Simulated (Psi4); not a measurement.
## Run report: AlH, excited-state calculation

The run: excited-state calculation of AlH. Method and program: TDDFT (B97-D)/pcseg-2, RKS (Psi4 1.11).

The geometry comes from this level: GFN2-xTB.

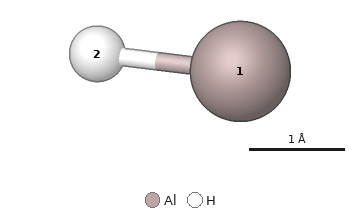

*The structure as given in the input (ball-and-stick view, seen at a tilt; atoms are numbered from 1 in the order of the input). Sticks mark near contacts.*

Input file (alh.py):
```python
import psi4

psi4.set_memory('1600 MB')
psi4.set_num_threads(1)
psi4.set_output_file('output.dat', False)

with open('alh.xyz') as f:
    atoms = ''.join(f.readlines()[2:])
molecule = psi4.geometry('0 1\n' + atoms + 'symmetry c1')

psi4.set_options({
    'basis': 'pcseg-2',
    'scf_type': 'df',
    'tdscf_states': 8,
    'tdscf_tda': False,
})

E, wfn = psi4.energy('td-b97-d', return_wfn=True)
print(f'td-b97-d energy: {E:.10f} Eh')
```

File alh.xyz:
```
2
AlH
Al     0.000000     0.000000     0.000000
H      0.000000     0.000000     1.613470
```

Launched with:
```bash
python alh.py
```

Output:
```
Psi4 1.11 release
```

Outcome:

| quantity | value |
| --- | --- |
| outcome | refused by the program |
| hardware | 1 thread of Intel Xeon @ 2.50GHz (Skylake/Cascade Lake), 16 GiB of memory available, shared host |

What went wrong:

The program refused the input: “KeyError: 'b97'”

Cost: the Psi4 run behind this (2 atoms in its input) lasted 1.1 s of wall time on one thread of Intel Xeon Platinum 8259CL (Skylake/Cascade Lake). The machine was shared with other jobs, which can slow a run.
